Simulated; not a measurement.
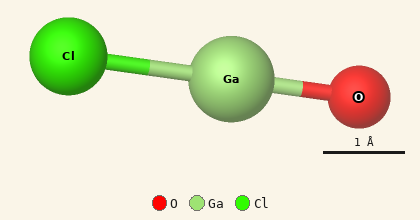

Figure 1. The input geometry (ball-and-stick view, seen at a tilt). Sticks mark near contacts.

# Single-point calculation, with input and output: GaClO

System: GaClO.
Method: PBE0/def2-TZVPP, RKS, dispersion D4.

The geometry was optimised with PBE0/def2-SVP.

## Input file
```yaml
crystal:
  periodic: [false, false, false]
  atoms:
    - symbol: O
      position_ang: [-1.721621, 0.326861, -0.373572]
    - symbol: Ga
      position_ang: [-0.346319, -0.440146, 0.101544]
    - symbol: Cl
      position_ang: [1.409741, -1.417415, 0.707429]
basis:
  gaussian: {orbitals: def2-TZVPP}
total_charge: 0
hamiltonian: {xc: pbe0, dispersion: d4}
```

Command:
```bash
dft run run.yaml --threads 1 --pin off --max-ram 3480MiB --events-out events.jsonl --progress --plain --runs-dir runs
```

## The program's output
```
Functional definition: PBE0
  name "PBE0"
  parameter a = 0.25
  parameter kappa = 0.804
  parameter beta = 0.06672455060314922
  exchange = (1 - a)*pbe_x(kappa = kappa, mu = beta*pi^2/3) + a*exact_x
  correlation = pbe_c(beta = beta)
889 factors; their error is unknown
mean field evaluation 1: about -66925.4161 eV, gradient 7.5e1 eV
mean field evaluation 2: about -66768.9454 eV, gradient 2.0e2 eV
mean field evaluation 4: about -66935.1978 eV, gradient 2.4e1 eV
mean field evaluation 8: about -66935.9874 eV, gradient 3.5e-1 eV
mean field evaluation 16: about -66936.2097 eV, gradient 4.1e-5 eV
mean field -66936.20971663 eV, -2459.8603360938 hartree, gradient 4.1e-5 eV, S^2 0.000000; 0 other end points of the search recorded, 0 dependent functions left out
reference -66936.20974038 eV, -2459.8603369663 hartree; 28, 28 occupied and 93, 93 virtual orbitals, 889 factors
Total energy: -66936.26051865 eV, -2459.8622030336 hartree
```

## Summary

```csv
quantity,value
outcome,converged
total energy,−2459.862203 hartree
SCF energy,−2459.860337 hartree
dispersion energy,−0.001866 hartree
basis functions,121
SCF solution under orbital rotations,stable
hardware,"1 thread of Arm Neoverse V1, 24 GiB of memory available, shared host"
wall time,2.4 s
peak memory,0.22 GiB
```
